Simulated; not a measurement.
## Geometry relaxation, with input and output: SiH$_{6}$O

System: SiH$_{6}$O.
Method: RKS wB97M-V/def2-SVP.

The input holds or restrains some coordinates. Figures and captions count atoms from 1; the log counts them from 0 in places.

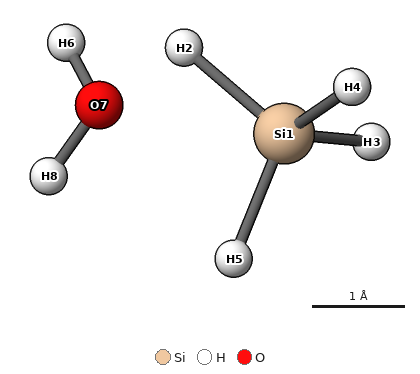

**Figure 1.** The input geometry (ball-and-stick view, seen at a tilt; atoms are numbered from 1 in the order of the input).

Results in brief

| quantity | value |
| --- | --- |
| outcome | converged under the restraints of the input |
| total energy | −10015.5087 eV |
| mean-field energy | −10015.5087 eV |
| largest force (length of the vector) at the end, held atoms and coordinates included | 6.736 eV/Å |
| hardware | 1 thread of Arm Neoverse V1, 24 GiB of memory available, shared host |
| wall time | 20 s |
| peak memory | 0.12 GiB |

Input file
```yaml
crystal:
  periodic: [false, false, false]
  atoms:
    - { symbol: Si, position_ang: [-0.628724, -0.771503, -0.508976] }
    - { symbol: H, position_ang: [0.848087, -0.921092, -0.623062] }
    - { symbol: H, position_ang: [-1.248205, -1.80928, -1.381876] }
    - { symbol: H, position_ang: [-1.083992, -0.998016, 0.88151] }
    - { symbol: H, position_ang: [-1.053216, 0.555963, -1.020978] }
    - { symbol: H, position_ang: [1.559413, 0.783328, 1.010989] }
    - { symbol: O, position_ang: [0.805874, 1.207964, 1.129276] }
    - { symbol: H, position_ang: [0.800763, 1.952636, 0.513121] }
basis:
  gaussian: { orbitals: def2-SVP }
hamiltonian:
  xc: { name: wB97M-V }
output:
  forces: true
relax:
  f_tol: 0.02
  max_steps: 50
  escape_saddle: false
  constraints: [{ distance: [1, 5] }, { distance: [5, 6] }]
scf:
  lower_state_search: "off"
```

Launched with:
```bash
dft run input.yaml --threads 1 --pin off --max-ram 2560MiB --backend cpu --events-out ev --progress --plain --runs-dir out
```

What the program printed
```
The last accepted step is kept in [file] (removed where the run ends without a failure and the disk answers)
Engine: dft, aarch64-unknown-linux-gnu
Functional definition: wB97M-V
  parameter omega = 0.3/bohr
  parameter cx = 0.15
  parameter cx01 = 1.007
  parameter cx10 = 0.259
  parameter css00 = 0.443
  parameter css04 = -1.437
  parameter css10 = -4.535
  parameter css20 = -3.390
  parameter css43 = 4.278
  parameter cos00 = 1.000
  parameter cos10 = 1.358
  parameter cos20 = 2.924
  parameter cos21 = -8.812
  parameter cos60 = -1.390
  parameter cos61 = 9.142
  parameter b = 6.0
  parameter c = 0.01
  gx(w, u) = 1 - cx + cx01*u + cx10*w
  gss(w, u) = css00 + css04*u^4 + css10*w + css20*w^2 + css43*w^4*u^3
  gos(w, u) = cos00 + cos10*w + (cos20 + cos21*u)*w^2 + (cos60 + cos61*u)*w^6
  exchange = spin_sum(e_x_unif_sr(omega)*gx(b97_w, b97_u_x)) + cx*exact_x_sr(omega) + exact_x_lr(omega)
  correlation = spin_sum(e_c_pw_mod_same_spin*gss(b97_w, b97_u_same))
      + integral(e_c_pw_mod_opposite_spin*gos(b97_w_opposite, b97_u_opposite)) + vv10(b, c)
these checks for a lower state are left out or cut short: stability, starts, cluster_reference, orbital_swaps, neighbouring_geometries, increment
647 factors; integrals over basis functions are off by at most 4.2e-4 eV
243 factors; integrals over basis functions are off by at most 5.9e-7 eV
mean field evaluation 1: about -10012.7851 eV, gradient 3.9e1 eV
mean field evaluation 2: about -10013.1735 eV, gradient 3.8e1 eV
mean field evaluation 4: about -10015.5056 eV, gradient 2.6e-1 eV
mean field evaluation 8: about -10015.5059 eV, gradient 2.2e-3 eV
mean field -10015.50589707 eV, -368.0630529637 hartree, gradient 4.7e-6 eV, S^2 0.000000; 0 other end points of the search recorded, 0 dependent functions left out
the calculation of the forces begins
reference -10015.50593422 eV, -368.0630543290 hartree; 14, 14 occupied and 48, 48 virtual orbitals, 647 factors
relax step   1: F+E_penalty+E_count = -10015.50589707 eV  Δ(F+E_penalty+E_count) = +0.000e0 eV  max|allowed force component| = 1.907e-1 eV/Å  Δτ_max = 0.0000 Å  (12 SCF iters, accepted)
  distance H 1 - H 5 held at 2.466000 Å   reaction = -4.9898e-2 eV/Å
  distance H 5 - O 6 held at 0.873000 Å   reaction = -6.7903e0 eV/Å
these checks for a lower state are left out or cut short: stability, starts, cluster_reference, orbital_swaps, neighbouring_geometries, increment
647 factors; integrals over basis functions are off by at most 4.3e-4 eV
243 factors; integrals over basis functions are off by at most 6.1e-7 eV
mean field evaluation 16: about -10015.4931 eV, gradient 2.1e0 eV
mean field -10015.50722438 eV, -368.0631017412 hartree, gradient 2.2e-6 eV, S^2 0.000000; 0 other end points of the search recorded, 0 dependent functions left out
the calculation of the forces begins
reference -10015.50726157 eV, -368.0631031082 hartree; 14, 14 occupied and 48, 48 virtual orbitals, 647 factors
relax step   2: F+E_penalty+E_count = -10015.50722438 eV  Δ(F+E_penalty+E_count) = -1.327e-3 eV  max|allowed force component| = 1.014e-1 eV/Å  Δτ_max = 0.0461 Å  (17 SCF iters, accepted)
  distance H 1 - H 5 held at 2.466000 Å   reaction = -3.7182e-2 eV/Å
  distance H 5 - O 6 held at 0.873000 Å   reaction = -6.7535e0 eV/Å
these checks for a lower state are left out or cut short: stability, starts, cluster_reference, orbital_swaps, neighbouring_geometries, increment
647 factors; integrals over basis functions are off by at most 4.4e-4 eV
243 factors; integrals over basis functions are off by at most 6.0e-7 eV
mean field -10015.50784519 eV, -368.0631245558 hartree, gradient 2.0e-6 eV, S^2 0.000000; 0 other end points of the search recorded, 0 dependent functions left out
the calculation of the forces begins
reference -10015.50788234 eV, -368.0631259210 hartree; 14, 14 occupied and 48, 48 virtual orbitals, 647 factors
relax step   3: F+E_penalty+E_count = -10015.50784519 eV  Δ(F+E_penalty+E_count) = -6.208e-4 eV  max|allowed force component| = 7.878e-2 eV/Å  Δτ_max = 0.0169 Å  (17 SCF iters, accepted)
  distance H 1 - H 5 held at 2.466000 Å   reaction = -3.5644e-2 eV/Å
  distance H 5 - O 6 held at 0.873000 Å   reaction = -6.7492e0 eV/Å
these checks for a lower state are left out or cut short: stability, starts, cluster_reference, orbital_swaps, neighbouring_geometries, increment
647 factors; integrals over basis functions are off by at most 5.0e-4 eV
243 factors; integrals over basis functions are off by at most 6.1e-7 eV
mean field evaluation 32: about -10015.5080 eV, gradient 2.8e-2 eV
mean field -10015.50802393 eV, -368.0631311244 hartree, gradient 2.5e-6 eV, S^2 0.000000; 0 other end points of the search recorded, 0 dependent functions left out
the calculation of the forces begins
reference -10015.50806109 eV, -368.0631324898 hartree; 14, 14 occupied and 48, 48 virtual orbitals, 647 factors
relax step   4: F+E_penalty+E_count = -10015.50802393 eV  Δ(F+E_penalty+E_count) = -1.787e-4 eV  max|allowed force component| = 1.621e-1 eV/Å  Δτ_max = 0.0186 Å  (17 SCF iters, accepted)
  distance H 1 - H 5 held at 2.466000 Å   reaction = -3.1061e-2 eV/Å
  distance H 5 - O 6 held at 0.873000 Å   reaction = -6.7567e0 eV/Å
these checks for a lower state are left out or cut short: stability, starts, cluster_reference, orbital_swaps, neighbouring_geometries, increment
647 factors; integrals over basis functions are off by at most 4.5e-4 eV
243 factors; integrals over basis functions are off by at most 5.7e-7 eV
mean field -10015.50868986 eV, -368.0631555969 hartree, gradient 1.6e-6 eV, S^2 0.000000; 0 other end points of the search recorded, 0 dependent functions left out
the calculation of the forces begins
reference -10015.50872691 eV, -368.0631569583 hartree; 14, 14 occupied and 48, 48 virtual orbitals, 647 factors
relax step   5: F+E_penalty+E_count = -10015.50868986 eV  Δ(F+E_penalty+E_count) = -6.659e-4 eV  max|allowed force component| = 9.195e-3 eV/Å  Δτ_max = 0.0451 Å  (18 SCF iters, accepted)
  distance H 1 - H 5 held at 2.466000 Å   reaction = -3.1032e-2 eV/Å
  distance H 5 - O 6 held at 0.873000 Å   reaction = -6.7322e0 eV/Å
```

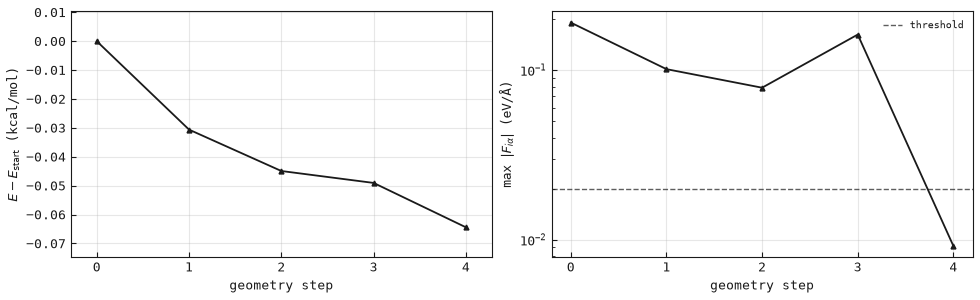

**Figure 2.** Progress of the restrained relaxation, step by step (the first geometry is step 0 here and step 1 in the log).

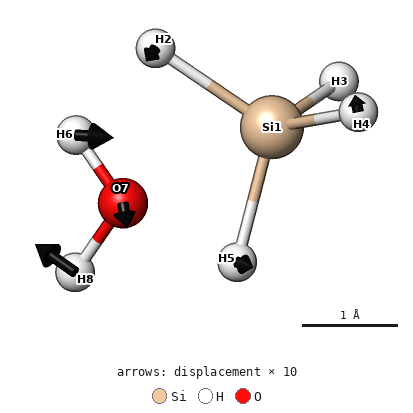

**Figure 3.** The starting structure with the displacements as black arrows, magnified 10 times (ball-and-stick view, seen at a tilt). The two geometries are laid on each other by the best rigid fit. The largest move after the best rigid fit is that of H8, 0.058 Å. Largest moves by element: H 0.058 Å, O 0.028 Å, Si 0.001 Å. After 4 geometry steps the energy has fallen by 0.06 kcal/mol. Largest force component: 0.19 eV/Å at the start, 0.0092 eV/Å at the end. (Atoms are counted from 1 in the order of the input.)

```
Total energy: -10015.50872691 eV, -368.0631569583 hartree
Atom 0 at    -0.627990    -0.771876    -0.509052 Å, force     0.002399    -0.003770    -0.002313 eV/Å
Atom 1 at     0.848336    -0.906714    -0.634964 Å, force    -0.013871    -0.019917    -0.016972 eV/Å
Atom 2 at    -1.243856    -1.808236    -1.385169 Å, force    -0.000805    -0.002153    -0.003257 eV/Å
Atom 3 at    -1.072137    -1.012249     0.883015 Å, force     0.004846     0.004037     0.000721 eV/Å
Atom 4 at    -1.067459     0.556906    -1.004409 Å, force    -0.001298     0.001988     0.000531 eV/Å
Atom 5 at     1.527082     0.772829     1.038235 Å, force     5.691172    -3.507171    -0.709452 eV/Å
Atom 6 at     0.790090     1.231155     1.132615 Å, force    -5.686954     3.536179     0.724282 eV/Å
Atom 7 at     0.845934     1.938185     0.479733 Å, force     0.004510    -0.009195     0.006461 eV/Å
Dipole moment:     0.334986     0.192331    -0.143267 e Å
Checks for a lower state left out: stability, starts, cluster_reference, orbital_swaps, neighbouring_geometries, increment
```

Trajectory as extended XYZ (Å, eV, eV/Å), 5 frames, from step=1 to step=5
```
8
Properties=species:S:1:pos:R:3:forces:R:3 step=1 energy=-10015.50590
Si   -0.6287   -0.7715   -0.5090    0.0449  -0.0288  -0.0028
H     0.8481   -0.9211   -0.6231   -0.0390  -0.0243  -0.0278
H    -1.2482   -1.8093   -1.3819   -0.0011   0.0044   0.0003
H    -1.0840   -0.9980    0.8815   -0.0057   0.0071   0.0008
H    -1.0532    0.5560   -1.0210   -0.0006   0.0108   0.0091
H     1.5594    0.7833    1.0110    5.8170  -3.1307  -1.0000
O     0.8059    1.2080    1.1293   -5.9488   3.3522   0.9385
H     0.8008    1.9526    0.5131    0.1334  -0.1907   0.0819
8
Properties=species:S:1:pos:R:3:forces:R:3 step=2 energy=-10015.50722
Si   -0.6271   -0.7807   -0.5104   -0.0217   0.0220  -0.0246
H     0.8473   -0.9349   -0.6338   -0.0071  -0.0154  -0.0047
H    -1.2534   -1.8132   -1.3845    0.0026  -0.0020   0.0054
H    -1.0806   -1.0064    0.8809    0.0121  -0.0027   0.0063
H    -1.0506    0.5510   -1.0133    0.0034  -0.0084  -0.0017
H     1.5341    0.7761    1.0039    5.7012  -3.3623  -1.0049
O     0.7969    1.2267    1.1286   -5.7667   3.4702   1.0088
H     0.8333    1.9813    0.5287    0.0762  -0.1014   0.0154
8
Properties=species:S:1:pos:R:3:forces:R:3 step=3 energy=-10015.50785
Si   -0.6259   -0.7778   -0.5099   -0.0204   0.0143  -0.0120
H     0.8483   -0.9320   -0.6326   -0.0044  -0.0168  -0.0105
H    -1.2525   -1.8105   -1.3835    0.0020  -0.0001   0.0032
H    -1.0784   -1.0034    0.8818    0.0083  -0.0040   0.0030
H    -1.0492    0.5541   -1.0123    0.0027  -0.0062  -0.0035
H     1.5365    0.7775    1.0060    5.7226  -3.3415  -0.9922
O     0.7961    1.2230    1.1306   -5.7736   3.4332   0.9981
H     0.8252    1.9691    0.5201    0.0628  -0.0788   0.0141
8
Properties=species:S:1:pos:R:3:forces:R:3 step=4 energy=-10015.50802
Si   -0.6260   -0.7729   -0.5093   -0.0027  -0.0037  -0.0086
H     0.8486   -0.9221   -0.6340   -0.0075  -0.0204  -0.0210
H    -1.2492   -1.8113   -1.3788   -0.0011  -0.0001   0.0015
H    -1.0724   -1.0001    0.8841   -0.0018  -0.0004  -0.0004
H    -1.0566    0.5545   -1.0167    0.0002  -0.0011   0.0018
H     1.5351    0.7795    1.0134    5.8032  -3.3224  -0.8183
O     0.7840    1.2104    1.1243   -5.7574   3.4965   0.7204
H     0.8365    1.9619    0.5169   -0.0329  -0.1484   0.1246
8
Properties=species:S:1:pos:R:3:forces:R:3 step=5 energy=-10015.50869
Si   -0.6280   -0.7719   -0.5091    0.0024  -0.0038  -0.0023
H     0.8483   -0.9067   -0.6350   -0.0139  -0.0199  -0.0170
H    -1.2439   -1.8082   -1.3852   -0.0008  -0.0022  -0.0033
H    -1.0721   -1.0122    0.8830    0.0048   0.0040   0.0007
H    -1.0675    0.5569   -1.0044   -0.0013   0.0020   0.0005
H     1.5271    0.7728    1.0382    5.6912  -3.5072  -0.7095
O     0.7901    1.2312    1.1326   -5.6870   3.5362   0.7243
H     0.8459    1.9382    0.4797    0.0045  -0.0092   0.0065
```
